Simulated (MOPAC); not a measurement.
# C5H10O2 (SMILES CC(C)CC(=O)O) at MNDO, part 2 of 2

MOPAC 23.2.5. The steps go on from the part before.

## (3) The doublet cation: a structure relaxation at MNDO

run.mop

```
GNORM=0.05 CYCLES=300 DISP CHARGE=1 MNDO AUX(PRECISION=6) THREADS=1


C     -0.120231 1    -1.648205 1    -1.195882 1
C      0.294827 1    -0.475518 1    -0.280309 1
C      1.225797 1     0.513654 1    -1.011350 1
C     -0.952870 1     0.200013 1     0.351529 1
C     -0.663374 1     1.199554 1     1.476060 1
O     -0.745606 1     2.425547 1     1.402015 1
O     -0.320802 1     0.645075 1     2.667858 1
H     -0.714497 1    -2.400888 1    -0.638613 1
H      0.772297 1    -2.171709 1    -1.595198 1
H     -0.727350 1    -1.311230 1    -2.060108 1
H      0.893610 1    -0.927750 1     0.550943 1
H      1.644829 1     1.266353 1    -0.313767 1
H      0.703847 1     1.058007 1    -1.823708 1
H      2.088037 1    -0.018207 1    -1.463609 1
H     -1.537158 1     0.728756 1    -0.435955 1
H     -1.630965 1    -0.583903 1     0.761504 1
H     -0.157092 1     1.259484 1     3.372993 1
```

On the command line:

```sh
$ mopac run.mop
```

run.out:

```text
MOPAC v23.2.5
MNDO CALCULATION RESULTS

 *  MNDO       - The MNDO Hamiltonian to be used
 *
 *
 *
 *                 CHARGE ON SYSTEM = +1
 *
 *
 *
 *  THREADS=1  - MULTI-THREADING NOT USED
 *  CYCLES=    - DO A MAXIMUM OF 300 STEPS
 *  GNORM      - EXIT WHEN GRADIENT NORM DROPS BELOW 0.050
 *  AUX        - OUTPUT AUXILIARY INFORMATION
 *  DISP       - PRINT DISPERSION AND HYDROGEN BOND ENERGIES
GNORM=0.05 CYCLES=300 DISP CHARGE=1 MNDO AUX(PRECISION=6) THREADS=1

   ATOM   CHEMICAL          X               Y               Z
  NUMBER   SYMBOL      (ANGSTROMS)     (ANGSTROMS)     (ANGSTROMS)

     1       C         -0.12023100  *  -1.64820500  *  -1.19588200  *
     2       C          0.29482700  *  -0.47551800  *  -0.28030900  *
     3       C          1.22579700  *   0.51365400  *  -1.01135000  *
     4       C         -0.95287000  *   0.20001300  *   0.35152900  *
     5       C         -0.66337400  *   1.19955400  *   1.47606000  *
     6       O         -0.74560600  *   2.42554700  *   1.40201500  *
     7       O         -0.32080200  *   0.64507500  *   2.66785800  *
     8       H         -0.71449700  *  -2.40088800  *  -0.63861300  *
     9       H          0.77229700  *  -2.17170900  *  -1.59519800  *
    10       H         -0.72735000  *  -1.31123000  *  -2.06010800  *
    11       H          0.89361000  *  -0.92775000  *   0.55094300  *
    12       H          1.64482900  *   1.26635300  *  -0.31376700  *
    13       H          0.70384700  *   1.05800700  *  -1.82370800  *
    14       H          2.08803700  *  -0.01820700  *  -1.46360900  *
    15       H         -1.53715800  *   0.72875600  *  -0.43595500  *
    16       H         -1.63096500  *  -0.58390300  *   0.76150400  *
    17       H         -0.15709200  *   1.25948400  *   3.37299300  *

          CARTESIAN COORDINATES

    NO.       ATOM           X           Y           Z

     1         C         -0.1202     -1.6482     -1.1959
     2         C          0.2948     -0.4755     -0.2803
     3         C          1.2258      0.5137     -1.0113
     4         C         -0.9529      0.2000      0.3515
     5         C         -0.6634      1.1996      1.4761
     6         O         -0.7456      2.4255      1.4020
     7         O         -0.3208      0.6451      2.6679
     8         H         -0.7145     -2.4009     -0.6386
     9         H          0.7723     -2.1717     -1.5952
    10         H         -0.7274     -1.3112     -2.0601
    11         H          0.8936     -0.9278      0.5509
    12         H          1.6448      1.2664     -0.3138
    13         H          0.7038      1.0580     -1.8237
    14         H          2.0880     -0.0182     -1.4636
    15         H         -1.5372      0.7288     -0.4360
    16         H         -1.6310     -0.5839      0.7615
    17         H         -0.1571      1.2595      3.3730

           Empirical Formula: C5 H10 O2  =    17 atoms

      MOLECULAR POINT GROUP   :   C1

          UHF CALCULATION, NO. OF ALPHA ELECTRONS =   21
                           NO. OF BETA  ELECTRONS =   20

          Geometry optimization using EF

          DIAGONAL MATRIX USED AS START HESSIAN

 CYCLE:     1 TIME:   0.023 TIME LEFT:  2.00D  GRAD.:   191.820 HEAT:  130.8981
 CYCLE:     2 TIME:   0.004 TIME LEFT:  2.00D  GRAD.:   143.572 HEAT:  128.5810
 CYCLE:     3 TIME:   0.008 TIME LEFT:  2.00D  GRAD.:    83.472 HEAT:  126.4648
 CYCLE:     4 TIME:   0.004 TIME LEFT:  2.00D  GRAD.:    30.075 HEAT:  125.3260
 CYCLE:     5 TIME:   0.000 TIME LEFT:  2.00D  GRAD.:    17.816 HEAT:  125.1122
 CYCLE:     6 TIME:   0.008 TIME LEFT:  2.00D  GRAD.:    10.475 HEAT:  125.0291
 CYCLE:     7 TIME:   0.004 TIME LEFT:  2.00D  GRAD.:     6.416 HEAT:  125.0027
 CYCLE:     8 TIME:   0.000 TIME LEFT:  2.00D  GRAD.:     6.903 HEAT:  124.9860
 CYCLE:     9 TIME:   0.004 TIME LEFT:  2.00D  GRAD.:     6.423 HEAT:  124.9811
 CYCLE:    10 TIME:   0.004 TIME LEFT:  2.00D  GRAD.:     3.363 HEAT:  124.9709
 CYCLE:    11 TIME:   0.000 TIME LEFT:  2.00D  GRAD.:     6.480 HEAT:  124.9780
 CYCLE:    12 TIME:   0.004 TIME LEFT:  2.00D  GRAD.:     3.485 HEAT:  124.9688
 CYCLE:    13 TIME:   0.004 TIME LEFT:  2.00D  GRAD.:     3.742 HEAT:  124.9688
 CYCLE:    14 TIME:   0.000 TIME LEFT:  2.00D  GRAD.:     2.223 HEAT:  124.9662
 CYCLE:    15 TIME:   0.004 TIME LEFT:  2.00D  GRAD.:     6.418 HEAT:  124.9741
 CYCLE:    16 TIME:   0.000 TIME LEFT:  2.00D  GRAD.:     2.039 HEAT:  124.9650
 CYCLE:    17 TIME:   0.004 TIME LEFT:  2.00D  GRAD.:     3.721 HEAT:  124.9670
 CYCLE:    18 TIME:   0.000 TIME LEFT:  2.00D  GRAD.:     0.824 HEAT:  124.9637
 CYCLE:    19 TIME:   0.004 TIME LEFT:  2.00D  GRAD.:     2.052 HEAT:  124.9641
 CYCLE:    20 TIME:   0.000 TIME LEFT:  2.00D  GRAD.:     0.512 HEAT:  124.9630
 CYCLE:    21 TIME:   0.004 TIME LEFT:  2.00D  GRAD.:     0.618 HEAT:  124.9627
 CYCLE:    22 TIME:   0.000 TIME LEFT:  2.00D  GRAD.:     0.742 HEAT:  124.9622
 CYCLE:    23 TIME:   0.004 TIME LEFT:  2.00D  GRAD.:     0.844 HEAT:  124.9620
 CYCLE:    24 TIME:   0.000 TIME LEFT:  2.00D  GRAD.:     0.359 HEAT:  124.9617
 CYCLE:    25 TIME:   0.004 TIME LEFT:  2.00D  GRAD.:     0.403 HEAT:  124.9616
 CYCLE:    26 TIME:   0.000 TIME LEFT:  2.00D  GRAD.:     0.473 HEAT:  124.9612
 CYCLE:    27 TIME:   0.004 TIME LEFT:  2.00D  GRAD.:     0.572 HEAT:  124.9609
 CYCLE:    28 TIME:   0.000 TIME LEFT:  2.00D  GRAD.:     0.540 HEAT:  124.9608
 CYCLE:    29 TIME:   0.004 TIME LEFT:  2.00D  GRAD.:     0.396 HEAT:  124.9606
 CYCLE:    30 TIME:   0.000 TIME LEFT:  2.00D  GRAD.:     0.334 HEAT:  124.9604
 CYCLE:    31 TIME:   0.004 TIME LEFT:  2.00D  GRAD.:     0.344 HEAT:  124.9602
 CYCLE:    32 TIME:   0.000 TIME LEFT:  2.00D  GRAD.:     0.335 HEAT:  124.9598
 CYCLE:    33 TIME:   0.008 TIME LEFT:  2.00D  GRAD.:     2.118 HEAT:  124.9629
 CYCLE:    34 TIME:   0.004 TIME LEFT:  2.00D  GRAD.:     0.673 HEAT:  124.9592
 CYCLE:    35 TIME:   0.000 TIME LEFT:  2.00D  GRAD.:     0.739 HEAT:  124.9588
 CYCLE:    36 TIME:   0.004 TIME LEFT:  2.00D  GRAD.:     0.627 HEAT:  124.9579
 CYCLE:    37 TIME:   0.000 TIME LEFT:  2.00D  GRAD.:     0.487 HEAT:  124.9576
 CYCLE:    38 TIME:   0.004 TIME LEFT:  2.00D  GRAD.:     0.373 HEAT:  124.9573
 CYCLE:    39 TIME:   0.000 TIME LEFT:  2.00D  GRAD.:     0.330 HEAT:  124.9572
 CYCLE:    40 TIME:   0.004 TIME LEFT:  2.00D  GRAD.:     0.298 HEAT:  124.9572
 CYCLE:    41 TIME:   0.000 TIME LEFT:  2.00D  GRAD.:     0.242 HEAT:  124.9571
 CYCLE:    42 TIME:   0.004 TIME LEFT:  2.00D  GRAD.:     0.503 HEAT:  124.9571
 CYCLE:    43 TIME:   0.000 TIME LEFT:  2.00D  GRAD.:     0.264 HEAT:  124.9569
 CYCLE:    44 TIME:   0.004 TIME LEFT:  2.00D  GRAD.:     0.226 HEAT:  124.9569
 CYCLE:    45 TIME:   0.000 TIME LEFT:  2.00D  GRAD.:     0.192 HEAT:  124.9568
 CYCLE:    46 TIME:   0.004 TIME LEFT:  2.00D  GRAD.:     0.179 HEAT:  124.9565
 CYCLE:    47 TIME:   0.004 TIME LEFT:  2.00D  GRAD.:     0.386 HEAT:  124.9566
 CYCLE:    48 TIME:   0.000 TIME LEFT:  2.00D  GRAD.:     0.239 HEAT:  124.9563
 CYCLE:    49 TIME:   0.004 TIME LEFT:  2.00D  GRAD.:     0.177 HEAT:  124.9563
 CYCLE:    50 TIME:   0.000 TIME LEFT:  2.00D  GRAD.:     0.162 HEAT:  124.9560
 CYCLE:    51 TIME:   0.004 TIME LEFT:  2.00D  GRAD.:     0.487 HEAT:  124.9573
 CYCLE:    52 TIME:   0.000 TIME LEFT:  2.00D  GRAD.:     0.243 HEAT:  124.9559
 CYCLE:    53 TIME:   0.004 TIME LEFT:  2.00D  GRAD.:     0.370 HEAT:  124.9576
 CYCLE:    54 TIME:   0.000 TIME LEFT:  2.00D  GRAD.:     0.173 HEAT:  124.9556
 CYCLE:    55 TIME:   0.004 TIME LEFT:  2.00D  GRAD.:     0.364 HEAT:  124.9562
 CYCLE:    56 TIME:   0.004 TIME LEFT:  2.00D  GRAD.:     0.284 HEAT:  124.9559
 CYCLE:    57 TIME:   0.008 TIME LEFT:  2.00D  GRAD.:     1.261 HEAT:  124.9583
 CYCLE:    58 TIME:   0.004 TIME LEFT:  2.00D  GRAD.:     0.221 HEAT:  124.9554
 CYCLE:    59 TIME:   0.004 TIME LEFT:  2.00D  GRAD.:     0.349 HEAT:  124.9558
 CYCLE:    60 TIME:   0.000 TIME LEFT:  2.00D  GRAD.:     0.152 HEAT:  124.9552
 CYCLE:    61 TIME:   0.004 TIME LEFT:  2.00D  GRAD.:     0.135 HEAT:  124.9551
 CYCLE:    62 TIME:   0.000 TIME LEFT:  2.00D  GRAD.:     0.144 HEAT:  124.9550
 CYCLE:    63 TIME:   0.004 TIME LEFT:  2.00D  GRAD.:     0.142 HEAT:  124.9549
 CYCLE:    64 TIME:   0.000 TIME LEFT:  2.00D  GRAD.:     0.125 HEAT:  124.9549
 CYCLE:    65 TIME:   0.004 TIME LEFT:  2.00D  GRAD.:     0.203 HEAT:  124.9547
 CYCLE:    66 TIME:   0.000 TIME LEFT:  2.00D  GRAD.:     0.339 HEAT:  124.9546
 CYCLE:    67 TIME:   0.004 TIME LEFT:  2.00D  GRAD.:     0.243 HEAT:  124.9545
 CYCLE:    68 TIME:   0.000 TIME LEFT:  2.00D  GRAD.:     0.181 HEAT:  124.9545
 CYCLE:    69 TIME:   0.004 TIME LEFT:  2.00D  GRAD.:     0.141 HEAT:  124.9544
 CYCLE:    70 TIME:   0.004 TIME LEFT:  2.00D  GRAD.:     0.288 HEAT:  124.9544
 CYCLE:    71 TIME:   0.000 TIME LEFT:  2.00D  GRAD.:     0.548 HEAT:  124.9550
 CYCLE:    72 TIME:   0.004 TIME LEFT:  2.00D  GRAD.:     0.650 HEAT:  124.9557
 CYCLE:    73 TIME:   0.004 TIME LEFT:  2.00D  GRAD.:     0.418 HEAT:  124.9540
 CYCLE:    74 TIME:   0.000 TIME LEFT:  2.00D  GRAD.:     0.148 HEAT:  124.9538
 CYCLE:    75 TIME:   0.004 TIME LEFT:  2.00D  GRAD.:     1.493 HEAT:  124.9548
 CYCLE:    76 TIME:   0.000 TIME LEFT:  2.00D  GRAD.:     0.107 HEAT:  124.9538
 CYCLE:    77 TIME:   0.004 TIME LEFT:  2.00D  GRAD.:     0.053 HEAT:  124.9538
 CYCLE:    78 TIME:   0.000 TIME LEFT:  2.00D  GRAD.:     0.089 HEAT:  124.9538
 CYCLE:    79 TIME:   0.004 TIME LEFT:  2.00D  GRAD.:     0.046 HEAT:  124.9538

     GRADIENT =  0.04628 IS LESS THAN CUTOFF =  0.05000

 -------------------------------------------------------------------------------
 GNORM=0.05 CYCLES=300 DISP CHARGE=1 MNDO AUX(PRECISION=6) THREADS=1

     GEOMETRY OPTIMISED USING EIGENVECTOR FOLLOWING (EF).
     SCF FIELD WAS ACHIEVED

                              MNDO CALCULATION

          FINAL HEAT OF FORMATION =        124.95377 KCAL/MOL =     522.80658 KJ/MOL

          TOTAL ENERGY            =     -32669.78041 KCAL/MOL = ELECTRONIC ENERGY + CORE-CORE REPULSION
          ENERGY OF ATOMS         =      32794.73419 KCAL/MOL
                              SUM =        124.95377 KCAL/MOL
          DISPERSION ENERGY       =          0.00000 KCAL/MOL
                              SUM =        124.95377 KCAL/MOL = FINAL HEAT OF FORMATION

          TOTAL ENERGY            =      -1416.69576 EV
          ELECTRONIC ENERGY       =      -5598.87913 EV
          CORE-CORE REPULSION     =       4182.18336 EV
          COSMO AREA              =        148.83 SQUARE ANGSTROMS
          COSMO VOLUME            =        143.07 CUBIC ANGSTROMS

          GRADIENT NORM           =          0.04628          =       0.01122 PER ATOM
          IONIZATION POTENTIAL    =         16.466135 EV
          ALPHA SOMO LUMO (EV)    =        -16.467 -6.945
          BETA  SOMO LUMO (EV)    =        -16.466 -8.798
          NO. OF ALPHA ELECTRONS  =         21
          NO. OF BETA  ELECTRONS  =         20
          MOLECULAR WEIGHT        =        102.1328         POINT GROUP:  C1

          MOLECULAR DIMENSIONS (Angstroms)

            Atom       Atom       Distance
            H    17    H     9     6.14830
            H    12    H     8     3.86667
            H    11    H    15     3.06411

          SCF CALCULATIONS        =         92

          WALL-CLOCK TIME         =      0.227 SECONDS
          COMPUTATION TIME        =      0.221 SECONDS

   ATOM   CHEMICAL          X               Y               Z
  NUMBER   SYMBOL      (ANGSTROMS)     (ANGSTROMS)     (ANGSTROMS)

     1       C         -0.13421173  *  -1.64027242  *  -1.22305367  *
     2       C          0.29725352  *  -0.48903596  *  -0.28072952  *
     3       C          1.23957552  *   0.50951541  *  -0.98534950  *
     4       C         -0.96309955  *   0.18021000  *   0.34500818  *
     5       C         -0.65473534  *   1.15919616  *   1.51114242  *
     6       O         -0.79636676  *   2.44036941  *   1.35701462  *
     7       O         -0.27899115  *   0.68437232  *   2.66940674  *
     8       H         -0.74100566  *  -2.39163155  *  -0.67902845  *
     9       H          0.75898718  *  -2.16224537  *  -1.62050938  *
    10       H         -0.72842657  *  -1.27278684  *  -2.08272594  *
    11       H          0.87545325  *  -0.96352720  *   0.55152077  *
    12       H          1.63798784  *   1.25633931  *  -0.26770457  *
    13       H          0.73346734  *   1.05893310  *  -1.80357974  *
    14       H          2.11207328  *  -0.01877967  *  -1.41872507  *
    15       H         -1.54280308  *   0.73444378  *  -0.42658567  *
    16       H         -1.63977536  *  -0.59373609  *   0.77870769  *
    17       H         -0.09692844  *   1.27752665  *   3.40313091  *

                             CARTESIAN COORDINATES

   1    C       -0.134211725    -1.640272418    -1.223053672
   2    C        0.297253519    -0.489035961    -0.280729520
   3    C        1.239575523     0.509515410    -0.985349503
   4    C       -0.963099550     0.180209997     0.345008175
   5    C       -0.654735344     1.159196164     1.511142423
   6    O       -0.796366760     2.440369413     1.357014621
   7    O       -0.278991149     0.684372323     2.669406741
   8    H       -0.741005659    -2.391631554    -0.679028454
   9    H        0.758987180    -2.162245366    -1.620509379
  10    H       -0.728426569    -1.272786843    -2.082725939
  11    H        0.875453250    -0.963527199     0.551520767
  12    H        1.637987842     1.256339308    -0.267704566
  13    H        0.733467341     1.058933096    -1.803579742
  14    H        2.112073278    -0.018779671    -1.418725069
  15    H       -1.542803085     0.734443781    -0.426585668
  16    H       -1.639775363    -0.593736090     0.778707689
  17    H       -0.096928445     1.277526646     3.403130908

           Empirical Formula: C5 H10 O2  =    17 atoms

      MOLECULAR POINT GROUP   :   C1

          ALPHA EIGENVALUES
 -53.14683 -47.97016 -43.55651 -36.11242 -33.20667 -29.99327 -27.05771 -26.02692
 -24.07276 -23.34362 -21.39668 -21.04337 -20.36576 -20.19726 -19.34326 -18.77220
 -17.83389 -17.35094 -16.88955 -16.62591 -16.46726  -6.94480  -4.04242  -2.89072
  -2.57795  -1.73685  -1.55703  -0.63932  -0.42532  -0.19586  -0.11084   0.27446
   0.44724   0.68838   0.75028   1.06693   1.84929   2.15749

           BETA EIGENVALUES
 -52.29176 -46.09045 -43.38015 -35.83200 -33.19670 -29.75930 -26.50078 -25.64939
 -23.14734 -22.64761 -21.04051 -20.26324 -19.84679 -19.32190 -18.77354 -17.84334
 -17.35139 -16.89541 -16.62726 -16.46613  -8.79830  -6.89813  -3.89091  -2.48557
  -2.26188  -1.69680  -1.53276  -0.63112  -0.40375  -0.14446  -0.04975   0.27698
   0.44825   0.69138   0.75148   1.06838   1.84931   2.15901

              NET ATOMIC CHARGES AND DIPOLE CONTRIBUTIONS

  ATOM NO.   TYPE          CHARGE      No. of ELECS.   s-Pop       p-Pop
    1          C           0.032803        3.9672     1.22361     2.74359
    2          C          -0.073142        4.0731     1.22951     2.84363
    3          C           0.018133        3.9819     1.22378     2.75809
    4          C           0.033952        3.9660     1.23694     2.72911
    5          C           0.388184        3.6118     1.29146     2.32035
    6          O           0.103012        5.8970     1.91235     3.98464
    7          O          -0.132237        6.1322     1.78656     4.34568
    8          H           0.014021        0.9860     0.98598
    9          H           0.036190        0.9638     0.96381
   10          H           0.018748        0.9813     0.98125
   11          H           0.041770        0.9582     0.95823
   12          H          -0.016478        1.0165     1.01648
   13          H           0.021436        0.9786     0.97856
   14          H           0.045490        0.9545     0.95451
   15          H           0.079906        0.9201     0.92009
   16          H           0.091473        0.9085     0.90853
   17          H           0.296737        0.7033     0.70326
 DIPOLE           X         Y         Z       TOTAL
 POINT-CHG.    -1.598     1.877     3.317     4.132
 HYBRID         0.005     0.781     0.930     1.214
 SUM           -1.593     2.658     4.247     5.257

          ATOMIC ORBITAL ELECTRON POPULATIONS

     Atom    s        px        py        pz
    1  C   1.22361   0.94982   0.88603   0.90774
    2  C   1.22951   0.88881   0.97382   0.98100
    3  C   1.22378   0.92964   0.90722   0.92123
    4  C   1.23694   1.00601   0.88591   0.83718
    5  C   1.29146   0.60053   0.84610   0.87372
    6  O   1.91235   1.67613   1.20165   1.10686
    7  O   1.78656   1.67607   1.51606   1.15355
    8  H   0.98598
    9  H   0.96381
   10  H   0.98125
   11  H   0.95823
   12  H   1.01648
   13  H   0.97856
   14  H   0.95451
   15  H   0.92009
   16  H   0.90853
   17  H   0.70326

                    (SZ)    =    0.500000
                    (S**2)  =    0.756212

          ATOMIC ORBITAL SPIN POPULATIONS

    Atom   Total    s     px     py     pz
         Atomic
    1  C  0.0036  0.000  0.000  0.002  0.001
    2  C -0.0007 -0.000 -0.002  0.001  0.001
    3  C  0.0001  0.000 -0.000  0.000 -0.000
    4  C  0.0467  0.002  0.003  0.026  0.015
    5  C -0.0752 -0.005 -0.026 -0.017 -0.027
    6  O  0.9906  0.009  0.104  0.049  0.828
    7  O  0.0351 -0.000 -0.010  0.024  0.021
    8  H -0.0002 -0.000
    9  H  0.0004  0.000
   10  H -0.0002 -0.000
   11  H  0.0001  0.000
   12  H  0.0001  0.000
   13  H -0.0000 -0.000
   14  H -0.0001 -0.000
   15  H -0.0028 -0.003
   16  H  0.0021  0.002
   17  H  0.0005  0.000

 *                    *
 * JOB ENDED NORMALLY *
 *                    *

 TOTAL JOB TIME:             0.23 SECONDS

 == MOPAC DONE ==
```

It took 0.26 s on 1 thread of Intel Xeon 6975P-C (Granite Rapids), shared host.

Steps, from the record of the run:

| step | energy from the first frame kept (eV) | largest force (eV/Å) |
| --- | --- | --- |
| 0 | 0.0000 | 6.2303 |
| 4 | -0.2509 | 0.4942 |
| 8 | -0.2566 | 0.1485 |
| 12 | -0.2571 | 0.0746 |
| 16 | -0.2572 | 0.0787 |
| 20 | -0.2574 | 0.0127 |
| 24 | -0.2574 | 0.0089 |
| 28 | -0.2575 | 0.0070 |
| 32 | -0.2574 | 0.0449 |
| 36 | -0.2576 | 0.0092 |
| 40 | -0.2576 | 0.0048 |
| 44 | -0.2576 | 0.0044 |
| 48 | -0.2577 | 0.0032 |
| 52 | -0.2576 | 0.0064 |
| 56 | -0.2576 | 0.0340 |
| 60 | -0.2577 | 0.0020 |
| 64 | -0.2577 | 0.0036 |
| 68 | -0.2577 | 0.0024 |
| 72 | -0.2578 | 0.0103 |
| 76 | -0.2578 | 0.0012 |
| 78 | -0.2578 | 0.0010 |

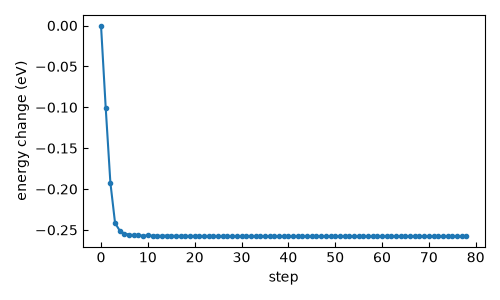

Energy along the run.

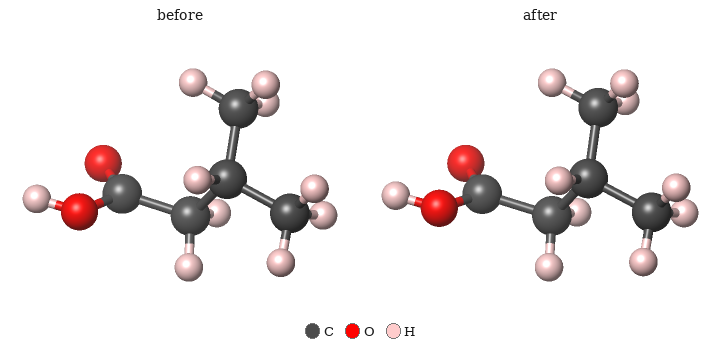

Before and after, at one scale.

After the run. Bond lengths: C1–C2 1.549 Å, C2–C3 1.543 Å, C2–C4 1.558 Å, C4–C5 1.554 Å, C5–O6 1.298 Å, C5–O7 1.307 Å, C1–H8 1.108 Å, C1–H9 1.108 Å, C1–H10 1.108 Å, C2–H11 1.119 Å, C3–H12 1.110 Å, C3–H13 1.108 Å, C3–H14 1.108 Å, C4–H15 1.113 Å, C4–H16 1.116 Å, O7–H17 0.961 Å. Some angles: C1–C2–C3 111.9°, C1–C2–C4 109.8°, C3–C2–C4 113.5°, C2–C4–C5 114.3°, C4–C5–O6 120.7°, C4–C5–O7 119.6°, O6–C5–O7 119.7°, C1–C2–H11 106.3°, C3–C2–H11 107.4°, C4–C2–H11 107.5°.

## (4) Outcome

This closing draws on all 2 parts.

At MNDO:

```
                                                               quantity            value
                                   run 1, MNDO: total energy at the end     -52.43942 Eh
                                             run 1, MNDO: dipole moment           1.75 D
                                               run 1, MNDO: HOMO energy        -11.47 eV
                                               run 1, MNDO: LUMO energy          0.89 eV
                                             run 1, MNDO: HOMO–LUMO gap         12.36 eV
                                         run 1, MNDO: heat of formation  -111.5 kcal/mol
                                doublet cation: total energy at the end     -52.06261 Eh
                             doublet cation: HOMO energy (over α and β)        -16.47 eV
                             doublet cation: LUMO energy (over α and β)         -8.80 eV
                                      doublet cation: heat of formation   125.0 kcal/mol
                                                   doublet cation: ⟨S²⟩            0.756
adiabatic ionisation energy (to the doublet cation, no zero-point term)        10.254 eV
```

The adiabatic ionisation energy (to the doublet cation, no zero-point term) is 10.25 eV (236 kcal/mol). The optimisation (run 1, MNDO) took 108 steps and changed the energy by -0.494 eV. Mulliken charges (run 1, MNDO) run from -0.41 on O6 to +0.40 on C5. The optimisation (doublet cation) took 78 steps and changed the energy by -0.258 eV.
